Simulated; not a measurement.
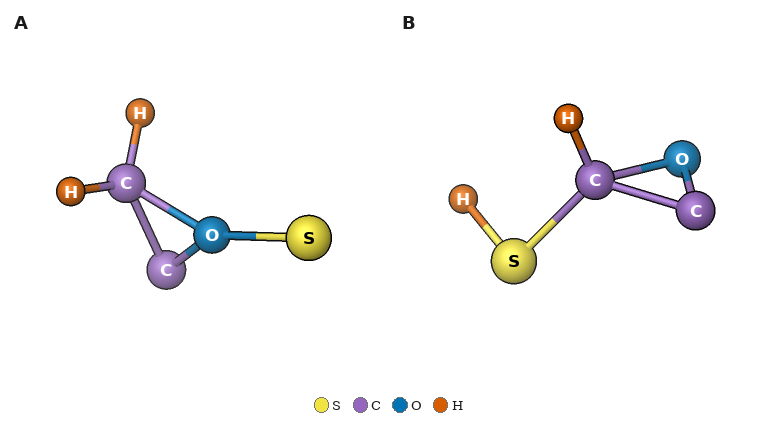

2 stationary structures of one formula. Geometries: PBE0-D4/def2-TZVP. Electronic energies: RHF-CCSD(T) (frozen core)/def2-TZVPP, without zero-point energy. No frequency run is at hand to confirm each as a minimum.

Rank them by energy, lowest first.

Answer. B is lowest (C1); A lies 3.223 eV above it (Cs).

Give E(B) − E(A) in eV at these levels too: B3LYP-D4/def2-TZVPP; RHF-CCSD(T) (frozen core)/def2-TZVPP; ωB97M-V/def2-TZVPP; PBE0-D4/def2-TZVP; PBE-D4/def2-TZVPP; r2SCAN-D4/def2-TZVPP; PBE0-D4/def2-TZVPP.

```json
{"level": "B3LYP-D4/def2-TZVPP", "E(B) − E(A) (eV)": "−3.020"}
{"level": "RHF-CCSD(T) (frozen core)/def2-TZVPP", "E(B) − E(A) (eV)": "−3.223"}
{"level": "ωB97M-V/def2-TZVPP", "E(B) − E(A) (eV)": "−3.205"}
{"level": "PBE0-D4/def2-TZVP", "E(B) − E(A) (eV)": "−3.233"}
{"level": "PBE-D4/def2-TZVPP", "E(B) − E(A) (eV)": "−3.064"}
{"level": "r2SCAN-D4/def2-TZVPP", "E(B) − E(A) (eV)": "−3.221"}
{"level": "PBE0-D4/def2-TZVPP", "E(B) − E(A) (eV)": "−3.239"}
```

Run times: 14 timed runs behind this (inputs of 6 atoms) needed 1.6 to 38 s of wall time each (median 4 s), on 2 threads of Arm Neoverse V1. Among them: PBE-D4/def2-TZVPP (2 runs), 1.6 to 1.8 s each; CCSD(T)/def2-TZVPP (2 runs), 35 to 38 s each. This isn't a like-for-like benchmark. The hosts were shared with other jobs. The program was a development build.
